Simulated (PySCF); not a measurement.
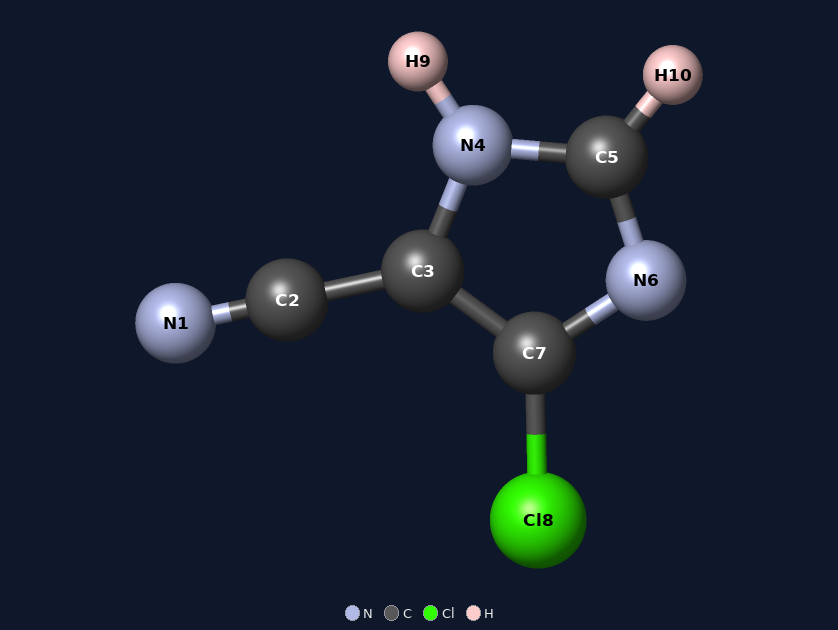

The geometry was computed by an optimisation with GFN2-xTB. No frequency run is at hand to confirm it as a minimum. Method: B3LYP/pcJ-1 indirect spin-spin coupling, non-relativistic, gas phase (PySCF 2.14.0). Isotopes: 13C, 1H, 15N.

Give the spin–spin coupling constants of these pairs, with the number of bonds between them: N4/C5, N6/C7, C3/N6, N4/H10, N6/H10.

```csv
pair,bonds apart,J (Hz)
"N4, C5",1,−12.0
"N6, C7",1,0.6
"C3, N6",2,1.6
"N4, H10",2,−9.8
"N6, H10",2,−13.1
```

Run time: the B3LYP/pcJ-1 indirect spin-spin coupling run behind this (10 atoms in its input) took 76 s on one thread (processor not recorded).
